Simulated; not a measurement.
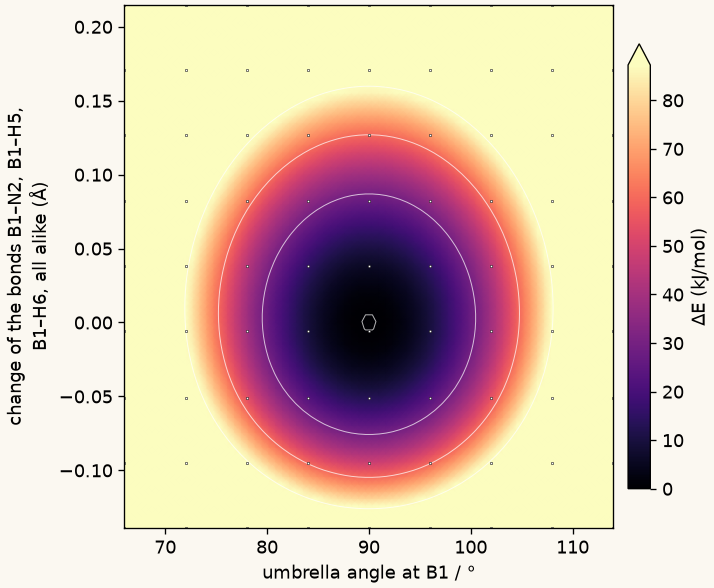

CH8BNSi, SMILES BN(C)[SiH3]. 
- First axis: umbrella angle at B1 (between each of its bonds and their common axis; 90 is planar). Second axis: change of the bonds B1–N2, B1–H5, B1–H6, all alike.
- Nothing is relaxed (all other coordinates rigid).
- The scan uses a 9 × 9 grid.
- Points are written as (first, second).
- All energies are given in kJ/mol relative to the lowest grid point.
- All numbers below come from RKS BHLYP-D4/def2-SVP.

Drawn: a smooth colour map with a few white contour lines, dots at the grid points, one colour for all values above the top of the scale. Between grid points the surface is interpolated.

### Where is the minimum, and how stiff is the well along each coordinate?

The interpolated minimum is at the first coordinate ≈ 90.0°, the second coordinate ≈ 0.000 Å. The curvatures there are about 19 eV/rad² and 95.2 eV/Å², with a cross term of about 0 eV/(rad·Å). Round the minimum the two coordinates are nearly uncoupled. (1 eV is 96.5 kJ/mol.)

The run behind this (12 atoms in its input) took 9.5 min of wall time on one thread of Arm Neoverse V2. Launch command: `dft run input.yaml --threads 1 --pin off --max-ram 2560MiB --backend cpu --events-out ev --progress --plain --runs-dir out`. The host was shared, and the program was a development build.
